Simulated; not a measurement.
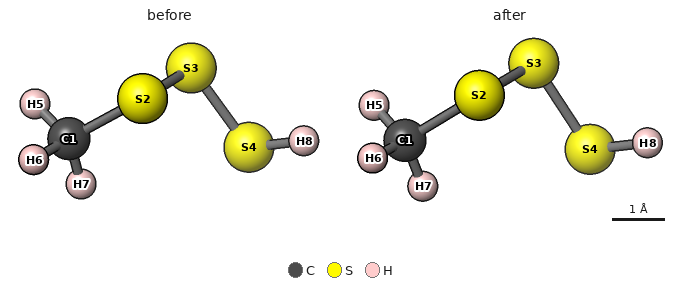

The structure of CH4S3 (coarse preliminary run) before (left) and after (right) a relaxation, at one scale.

The picture is a ball-and-stick view, seen at a tilt.

The start comes from a force field.

Computed with RKS PBE-D4/def2-SVP. (force threshold 0.03 eV/Å; at most 200 steps)

**What changed between the two?**

The atom that moves furthest after the best rigid fit is S3 (0.14 Å). Largest moves by element: S 0.14 Å, H 0.10 Å, C 0.08 Å. Some distances before and after: S3–S4 1.971 → 2.110 Å, C1–S2 1.750 → 1.825 Å, C1–H6 1.157 → 1.109 Å, S4–H8 1.323 → 1.369 Å. Among the angles between lasting bonds that change: H5–C1–H6 104.9° → 109.6°, H6–C1–H7 104.4° → 109.0°, S2–C1–H6 110.3° → 106.4°. The energy falls by 32.7 kJ/mol in 7 geometry steps. The largest force component goes from 2.5 to 0.028 eV/Å. The run took of the order of 16 core-seconds on a shared host.
